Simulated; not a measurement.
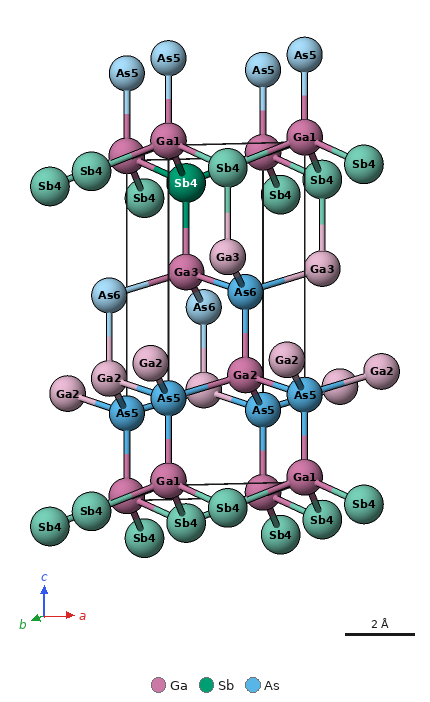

Figure 1. The starting structure (ball-and-stick view of the cell of the calculation, seen at an oblique angle; neighbours outside the cell are drawn fainter; atoms are numbered from 1 in the order of the input). An atom can appear more than once, as a periodic image. Near neighbours in the periodic cell (some may lie outside the picture): Ga has 1 As at 2.43 Å and 3 Sb at 2.56 Å; Ga has 4 As at 2.45 to 2.48 Å; Ga has 3 As at 2.49 Å and 1 Sb at 2.63 Å; Sb has 4 Ga at 2.56 to 2.63 Å; As has 4 Ga at 2.43 to 2.49 Å.

# Geometry relaxation, with input and output: Ga3SbAs2 (part 1 of 2)

- system: Ga3SbAs2 (6 atoms in the cell)
- method: DFT PBE, scalar-relativistic, plane waves, PAW, no spin polarisation

The structure was made by a generator, so it may or may not be a known phase. Figures and captions count atoms from 1; the log counts them from 0 in places.

**Input**
```yaml
crystal:
  lattice:
    - [4.0916344351, 2.83e-08, 0.0]
    - [-2.045817242, 3.5434593497, 0.0]
    - [0.0, 0.0, 10.0335310988]
  atoms:
    - { symbol: Ga, position: [0.0, 0.0, 0.0139583094] }
    - { symbol: Ga, position: [0.6666666667, 0.3333333333, 0.3330281475] }
    - { symbol: Ga, position: [0.3333333333, 0.6666666667, 0.6539566443] }
    - { symbol: Sb, position: [0.3333333333, 0.6666666667, 0.9157509773] }
    - { symbol: As, position: [0.0, 0.0, 0.2564201444] }
    - { symbol: As, position: [0.6666666667, 0.3333333333, 0.5768857772] }
basis:
  ecutwfc: 420
kpoints:
  mp_grid: { grid: [12, 12, 4] }
hamiltonian:
  xc: pbe
scf:
  occupations: { method: gaussian, width: 0.1 }
output:
  forces: true
  stress: true
  eigenvalues: true
  write_density: true
  write_potential: true
  elf: true
  volumetric_format: npy
relax:
  adjacent_minimum: "off"
  f_tol: 0.01
  max_steps: 30
  cell: { stress_tol: 0.1, fix: [volume] }
```

Run as:
```bash
dft run input.yaml --threads 4 --pin off --max-ram 8192MiB --backend cpu --events-out ev --progress --plain --runs-dir out
```

**Log**
```
Engine: dft, x86_64-unknown-linux-gnu
Pseudopotentials: kind: paw
Pseudopotential: Ga, paw, valence charge 13, recommended cutoff 420 eV (normal), Ga.paw
Pseudopotential: Sb, paw, valence charge 15, recommended cutoff 420 eV (normal), Sb.paw
Pseudopotential: As, paw, valence charge 15, recommended cutoff 420 eV (normal), As.paw
Functional definition: PBE
  parameter kappa = 0.804
  parameter beta = 0.06672455060314922
  exchange = pbe_x(kappa = kappa, mu = beta*pi^2/3)
  correlation = pbe_c(beta = beta)
Crystal: 6 atoms, lattice volume = 145.472 Å³
Basis set: ecut = 420 eV, 2817 PW (Γ), exchange–correlation on 60×60×144 points (8 copies of the dense FFT grid, shifted against one another)
Bands: 51, of which v1, the nominal top of the filled ones, is band 42 counted from 1 (41 counted from 0)
Symmetry: 6 space group operations
Space group: P3m1 (ITA 156), of the structure as read, at distance tolerance 5.3e-5 Å
k-points: 69 of 576 (time reversal used)
Non-local potential: Ga, projectors of the file, l = 0: 2, l = 1: 2, l = 2: 3, l = 3: 1
Non-local potential: Sb, projectors of the file, l = 0: 2, l = 1: 2, l = 2: 2, l = 3: 2
Non-local potential: As, projectors of the file, l = 0: 2, l = 1: 2, l = 2: 3, l = 3: 1
PAW form: soft (Blöchl's): semilocal exchange-correlation on the pseudo side does not see the compensation charge
PAW one-centre angular grid: Ga, 590 points (default); XC on 64 Gauss nodes
PAW one-centre angular grid: Sb, 590 points (default); XC on 64 Gauss nodes
PAW one-centre angular grid: As, 590 points (default); XC on 64 Gauss nodes
Initial density: superposition of atomic densities (neutral atoms: chi_scale 0, normalization atom), corrected by the library's trained network
Initial wavefunctions: pseudopotential atomic-orbital guess
Functional: x = pbe(κ = 0.804, μ = 0.2195149727645171), c = pbe(β = 0.06672455060314922)
SCF iter   1: F=—  HF=-27547.282853 eV  |F-HF|=—  |Δ(HF+E_count)|=         —  Δρ=2.20e-3  dr2=3.08e-2  ethr=1.77e-3  ⟨swp⟩=6.8  Hψ=13136  notcnv=0  defer=2
preconditioner: auto → Resta (q_TF=auto, 2.490 Å⁻¹)  ε∞=3.5  [insulator: Δε(μ)=0.286 eV  Ē_g=14.420 eV  σ=0.100 eV  W_gap=0.67  n_scr=36 (ndim 8)  ℏωp=22.6 eV  f_vac=0.083  D(μ)=0.07/eV (n_scr^D=0)  ε∞_Penn≈3.5]
SCF iter   2: F=—  HF=-27547.272907 eV  |F-HF|=—  |Δ(HF+E_count)|=   9.95e-3  Δρ=1.18e-3  dr2=3.72e-3  ethr=3.67e-5  ⟨swp⟩=2.6  Hψ=6129  notcnv=0  defer=4
SCF iter   3: F=—  HF=-27547.272083 eV  |F-HF|=—  |Δ(HF+E_count)|=   8.25e-4  Δρ=5.35e-4  dr2=6.77e-4  ethr=4.42e-6  ⟨swp⟩=2.0  Hψ=5275  notcnv=0  defer=4
SCF iter   4: F=—  HF=-27547.271953 eV  |F-HF|=—  |Δ(HF+E_count)|=   1.30e-4  Δρ=2.48e-4  dr2=1.44e-4  ethr=8.06e-7  ⟨swp⟩=2.0  Hψ=5160  notcnv=0  defer=4
SCF iter   5: F=—  HF=-27547.272000 eV  |F-HF|=—  |Δ(HF+E_count)|=   4.71e-5  Δρ=9.29e-5  dr2=2.04e-5  ethr=1.72e-7  ⟨swp⟩=2.0  Hψ=4044  notcnv=0  defer=4
SCF iter   6: F=—  HF=-27547.272004 eV  |F-HF|=—  |Δ(HF+E_count)|=   4.24e-6  Δρ=2.71e-5  dr2=1.61e-6  ethr=2.43e-8  ⟨swp⟩=2.5  Hψ=5071  notcnv=0  defer=4
SCF iter   7: F=—  HF=-27547.272006 eV  |F-HF|=—  |Δ(HF+E_count)|=   2.06e-6  Δρ=1.11e-5  dr2=2.00e-7  ethr=1.92e-9  ⟨swp⟩=2.0  Hψ=5966  notcnv=0  defer=4
SCF iter   8: F=-27547.272007 eV  HF=-27547.272007 eV  |F-HF|=8.11e-9  |Δ(HF+E_count)|=   3.77e-7  Δρ=4.31e-6  dr2=2.04e-8  ethr=1.19e-10  ⟨swp⟩=14.2  Hψ=27532  notcnv=0
SCF 1 converged in 8 iterations: F = -27547.272007 eV  dr2 = 2.04e-8
  greatest PAW one-centre occupation: 0.999 electrons in one spin orbital (limit 2), on the As atom at site 4 (counted from 0), in its partial waves of l = 2
relax step   1: F+E_penalty+E_count = -27547.27200669 eV  Δ(F+E_penalty+E_count) = +0.000e0 eV  max|allowed force component| = 5.436e-2 eV/Å  Δτ_max = 0.0000 Å  P = +3.858 GPa  Ω = 145.472 Å³  fix = [volume]  reactions: volume +3.858 GPa  (8 SCF iters, dr2 threshold 1.00e-7 eV, accepted)
Basis set: ecut = 420 eV, 2841 PW (Γ), exchange–correlation on 60×60×144 points (8 copies of the dense FFT grid, shifted against one another)
Initial density: handed on by an earlier stage of this run
Initial wavefunctions: those handed on with the density
iter 1 solved again at ethr=2.53e-7 eV; its pass at ethr=3.10e-3 eV (dr2=2.13e-4 eV) is discarded
SCF iter   1: F=—  HF=-27547.272223 eV  |F-HF|=—  |Δ(HF+E_count)|=         —  Δρ=4.02e-4  dr2=2.16e-4  ethr=2.53e-7  ⟨swp⟩=2.9  Hψ=14538  notcnv=0
preconditioner: auto → Resta (q_TF=auto, 2.490 Å⁻¹)  ε∞=3.5  [insulator: Δε(μ)=0.130 eV  Ē_g=14.402 eV  σ=0.100 eV  W_gap=0.57  n_scr=36 (ndim 8)  ℏωp=22.6 eV  f_vac=0.076  D(μ)=0.10/eV (n_scr^D=0)  ε∞_Penn≈3.5]
SCF iter   2: F=—  HF=-27547.272188 eV  |F-HF|=—  |Δ(HF+E_count)|=   3.55e-5  Δρ=2.23e-4  dr2=4.74e-5  ethr=2.53e-7  ⟨swp⟩=1.8  Hψ=3667  notcnv=0
SCF iter   3: F=—  HF=-27547.272165 eV  |F-HF|=—  |Δ(HF+E_count)|=   2.21e-5  Δρ=4.68e-5  dr2=5.50e-6  ethr=5.64e-8  ⟨swp⟩=2.5  Hψ=4869  notcnv=0
SCF iter   4: F=—  HF=-27547.272165 eV  |F-HF|=—  |Δ(HF+E_count)|=   6.97e-7  Δρ=2.01e-5  dr2=6.03e-7  ethr=6.55e-9  ⟨swp⟩=2.0  Hψ=5766  notcnv=0
SCF iter   5: F=-27547.272165 eV  HF=-27547.272165 eV  |F-HF|=2.90e-8  |Δ(HF+E_count)|=   1.72e-7  Δρ=7.67e-6  dr2=1.07e-7  ethr=2.20e-10  ⟨swp⟩=10.9  Hψ=29731  notcnv=0
SCF 2 converged in 5 iterations: F = -27547.272165 eV  dr2 = 1.07e-7
  Residual-converged pass: ⟨swp⟩=1.1  Hψ=3802  notcnv=0  max |occ|·‖R‖ = 7.0e-9 eV (tolerance 1.0e-8 eV)  dr2=1.07e-7  dr2_onsite=2.71e-8  max |Δocc| = 3.3e-11
relax step   2: F+E_penalty+E_count = -27547.27216461 eV  Δ(F+E_penalty+E_count) = -1.579e-4 eV  max|allowed force component| = 4.558e-2 eV/Å  Δτ_max = 0.0087 Å  P = +3.827 GPa  Ω = 145.472 Å³  energy of the carried Pulay correction = +1.627e-16 eV  fix = [volume]  reactions: volume +3.827 GPa  (5 SCF iters, dr2 threshold 1.85e-7 eV, accepted)
iter 1 solved again at ethr=3.49e-8 eV; its pass at ethr=3.10e-3 eV (dr2=2.93e-5 eV) is discarded
SCF iter   1: F=—  HF=-27547.272306 eV  |F-HF|=—  |Δ(HF+E_count)|=         —  Δρ=1.69e-4  dr2=2.96e-5  ethr=3.49e-8  ⟨swp⟩=2.9  Hψ=12751  notcnv=0
preconditioner: auto → Resta (q_TF=auto, 2.490 Å⁻¹)  ε∞=3.5  [insulator: Δε(μ)=0.128 eV  Ē_g=14.402 eV  σ=0.100 eV  W_gap=0.57  n_scr=36 (ndim 8)  ℏωp=22.6 eV  f_vac=0.076  D(μ)=0.11/eV (n_scr^D=0)  ε∞_Penn≈3.5]
SCF iter   2: F=—  HF=-27547.272284 eV  |F-HF|=—  |Δ(HF+E_count)|=   2.19e-5  Δρ=9.25e-5  dr2=7.32e-6  ethr=3.49e-8  ⟨swp⟩=1.7  Hψ=3632  notcnv=0
SCF iter   3: F=—  HF=-27547.272283 eV  |F-HF|=—  |Δ(HF+E_count)|=   1.04e-6  Δρ=1.33e-5  dr2=5.84e-7  ethr=8.71e-9  ⟨swp⟩=2.4  Hψ=4693  notcnv=0
SCF iter   4: F=-27547.272283 eV  HF=-27547.272283 eV  |F-HF|=4.23e-8  |Δ(HF+E_count)|=   7.45e-8  Δρ=6.06e-6  dr2=5.88e-8  ethr=1.55e-10  ⟨swp⟩=11.0  Hψ=26625  notcnv=0
SCF 3 converged in 4 iterations: F = -27547.272283 eV  dr2 = 5.88e-8
relax step   3: F+E_penalty+E_count = -27547.27228331 eV  Δ(F+E_penalty+E_count) = -1.187e-4 eV  max|allowed force component| = 4.183e-3 eV/Å  Δτ_max = 0.0037 Å  P = +3.838 GPa  Ω = 145.472 Å³  energy of the carried Pulay correction = +1.193e-16 eV  fix = [volume]  reactions: volume +3.838 GPa  (4 SCF iters, dr2 threshold 1.30e-7 eV, accepted)
Initial wavefunctions: pseudopotential atomic-orbital guess (no wavefunctions were taken with the density)
iter 1 solved again at ethr=5.34e-7 eV; its pass at ethr=3.10e-3 eV (dr2=4.49e-4 eV) is discarded
SCF iter   1: F=—  HF=-27547.272070 eV  |F-HF|=—  |Δ(HF+E_count)|=         —  Δρ=8.09e-5  dr2=2.99e-7  ethr=5.34e-7  ⟨swp⟩=3.0  Hψ=20985  notcnv=0
eigensolver tolerance schedule: the retry pair's looser diagonalisation over-reported the residual by 1500.29 of it (diagonalisation noise at 0.35 of the residual, at the tolerance the schedule requests for it); recorded, not acted on — ethr = c·dr2/N_el stays at c = 1.0e-1
preconditioner: auto → Resta (q_TF=auto, 2.490 Å⁻¹)  ε∞=3.5  [insulator: Δε(μ)=0.132 eV  Ē_g=14.403 eV  σ=0.100 eV  W_gap=0.58  n_scr=36 (ndim 8)  ℏωp=22.6 eV  f_vac=0.076  D(μ)=0.10/eV (n_scr^D=0)  ε∞_Penn≈3.5]
SCF iter   2: F=—  HF=-27547.272223 eV  |F-HF|=—  |Δ(HF+E_count)|=   1.53e-4  Δρ=4.08e-5  dr2=7.66e-8  ethr=3.56e-10  ⟨swp⟩=3.0  Hψ=7699  notcnv=0
SCF iter   3: F=—  HF=-27547.272269 eV  |F-HF|=—  |Δ(HF+E_count)|=   4.63e-5  Δρ=1.85e-5  dr2=1.81e-8  ethr=9.12e-11  ⟨swp⟩=2.0  Hψ=5331  notcnv=0
SCF iter   4: F=—  HF=-27547.272281 eV  |F-HF|=—  |Δ(HF+E_count)|=   1.19e-5  Δρ=9.89e-7  dr2=1.57e-9  ethr=2.15e-11  ⟨swp⟩=2.0  Hψ=5385  notcnv=0
SCF iter   5: F=—  HF=-27547.272281 eV  |F-HF|=—  |Δ(HF+E_count)|=  2.95e-10  Δρ=7.30e-7  dr2=4.21e-10  ethr=1.87e-12  ⟨swp⟩=2.0  Hψ=4690  notcnv=0
SCF iter   6: F=-27547.272281 eV  HF=-27547.272281 eV  |F-HF|=1.31e-10  |Δ(HF+E_count)|=   1.26e-8  Δρ=2.16e-7  dr2=7.80e-11  ethr=1.00e-12  ⟨swp⟩=7.4  Hψ=18067  notcnv=0
SCF 4 converged in 6 iterations: F = -27547.272281 eV  dr2 = 7.80e-11
relax step   4: F+E_penalty+E_count = -27547.27228109 eV  Δ(F+E_penalty+E_count) = +2.215e-6 eV  max|allowed force component| = 4.180e-3 eV/Å  Δτ_max = 0.0000 Å  P = +3.838 GPa  Ω = 145.472 Å³  fix = [volume]  reactions: volume +3.838 GPa  stress off target by 1.51e-2 GPa on what of the cell is left free  SCF on the basis re-selected at this cell (its energy is not comparable with the rows above)  (6 SCF iters)
```

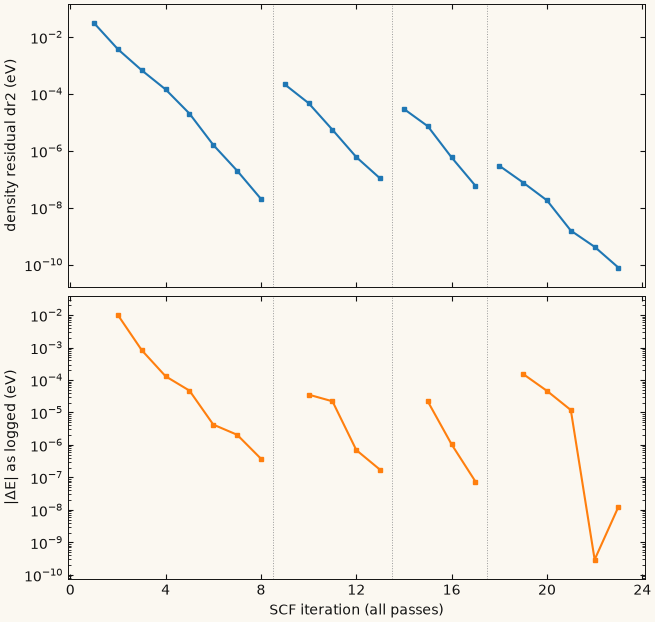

Figure 2. Convergence of the self-consistent field: density residual dr2 and size of the energy change against the SCF iteration. The dotted lines part the SCF passes of the relaxation: geometry steps, rejected trials and re-solves on a re-selected basis. The passes take 8, 5, 4 and 6 iterations.

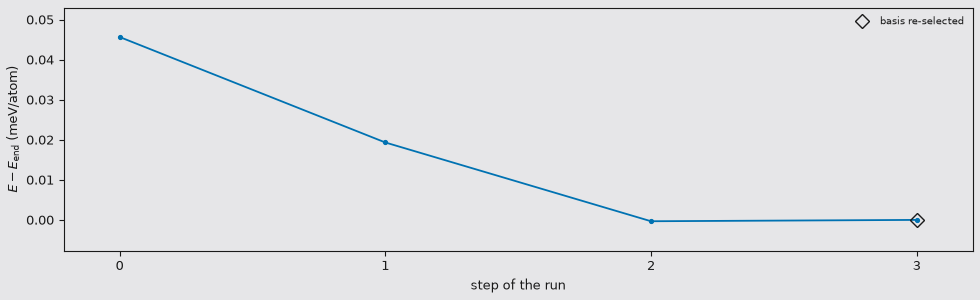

Figure 3. Progress of the relaxation, step by step (the first geometry is step 0 here and step 1 in the log). After 2 geometry steps the energy has fallen by next to nothing (0.0 meV per atom). Largest force component: 0.054 eV/Å at the start, 0.0042 eV/Å at the end. The pressure goes from 3.86 to 3.84 GPa. Sb4 moves most relative to the cell: 0.005 Å. Largest moves by element: Sb 0.005 Å, As 0.003 Å, Ga 0.003 Å. The space group stays P3m1 (No. 156). A last SCF at the same geometry on a re-selected plane-wave basis shifts the energy by +0.0 meV per atom. (Atoms are counted from 1 in the order of the input.)

```
basis re-selected at this cell: Δ(F+E_penalty+E_count) = +2.215e-6 eV, ΔP = -0.000 GPa vs the last step (what re-selecting the basis moved, of the pressure what is left beyond the Pulay correction that the steps carried, after the strain that the cell walked since its last selection, with what the two solves' SCF thresholds leave and, on support functions, any second-order correction that the steps lacked; it is no measure of the basis error at this ecutwfc). This SCF's stress stands 1.51e-2 GPa from its target on what of the cell is left free (relax.cell.stress_tol is 1.00e-1 GPa) and its largest allowed force component is 4.18e-3 eV/Å (relax.f_tol is 1.00e-2 eV/Å): within both
SCF converged after 6 iterations
Free energy (F): -27547.272281 eV
Harris-Foulkes:  -27547.272281 eV  (|F-HF|=1.31e-10)
Internal energy: -27547.271766 eV  (E = F + TS)
E sigma→0 (E₀):  -27547.272024 eV
Entropy (-TS):   -0.000515 eV (-0.086 meV/atom)
Fermi energy:    8.578884 eV
```

The PBE fixed-volume relaxation behind this (6 atoms in its input) needed 36 s (wall time) on 4 threads of Intel Xeon Platinum 8375C (Ice Lake), with a peak memory of 0.82 GiB. The host was shared, and the program was a development build.
